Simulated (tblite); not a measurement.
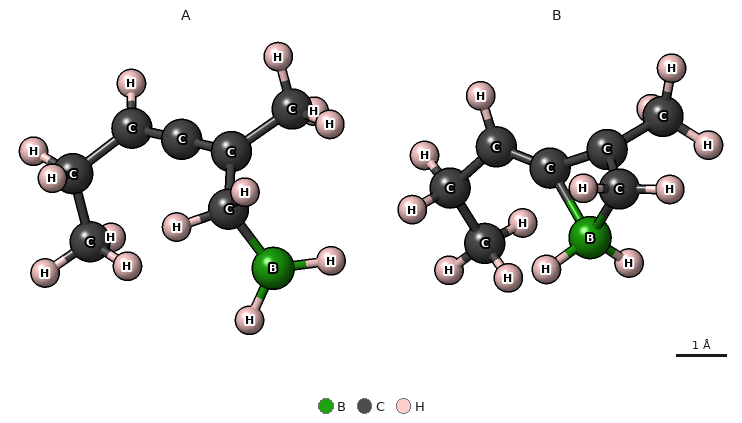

Two geometries of C₇H₁₃B, drawn at one scale. One is the start of a relaxation, the other its converged end. A ball-and-stick model, seen at a tilt.

Theory: GFN2-xTB geometry optimisation, gas phase in tblite. 

### Which one is relaxed?

Structure B is the relaxed one. The atom that moves furthest after the best rigid fit is an H atom (1.87 Å). Largest moves by element: H 1.87 Å, B 1.28 Å, C 0.80 Å. Some distances before and after: B–C 3.432 → 1.714 Å, B–C 2.549 → 1.815 Å, B–C 1.578 → 1.708 Å, C–C 1.517 → 1.429 Å. New bonds form: B–C (3.43 → 1.71 Å). Bond angles that change, for instance: B–C–C 110.8° → 70.0°, C–C–C 178.9° → 145.2°, B–C–H 110.4° → 124.9°. Groups turn about C–C by about 45°, C–C by about 35°. Over 217 geometry steps the energy falls by 261.6 kJ/mol. The run took 4.6 s on 1 thread of Intel(R) Xeon(R) Processor @ 2.50GHz, with other jobs on the host.
